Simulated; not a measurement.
# The crystal structure of BeH₂

BeH₂ in the trigonal space group P3̄m1, with a = 2.289 Å and c = 3.917 Å. Cell and atoms were relaxed with LDA.

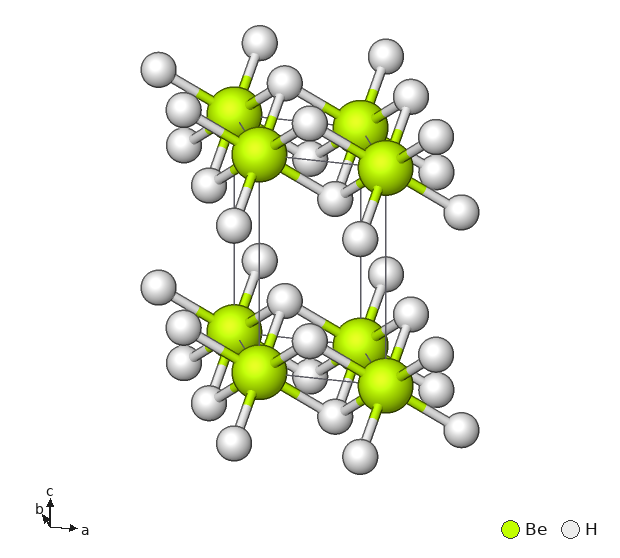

The frame is the conventional cell. Atoms beyond the cell are drawn where they complete the neighbours of those inside.

## Questions

1. How many H atoms surround each Be, and how are they arranged?
2. And seen from H: to which atoms is it bound?
3. Which formula do these two numbers give?

## Answers

1. Six H, at the corners of an octahedron, 1.59 Å away.
2. To three Be.
3. Each Be has 6 bonds to H and each H has 3 to Be, so there are 6/3 = 2 H for each Be: BeH₂.

The structure was constructed for the calculation and doesn't come from an experiment.

Measured cost: 0.62 s on 8 threads of Arm Neoverse V1, shared host (cell relaxation, LDA, BeH2, 3 atoms, k-mesh 12×12×8, cutoff 420 eV).
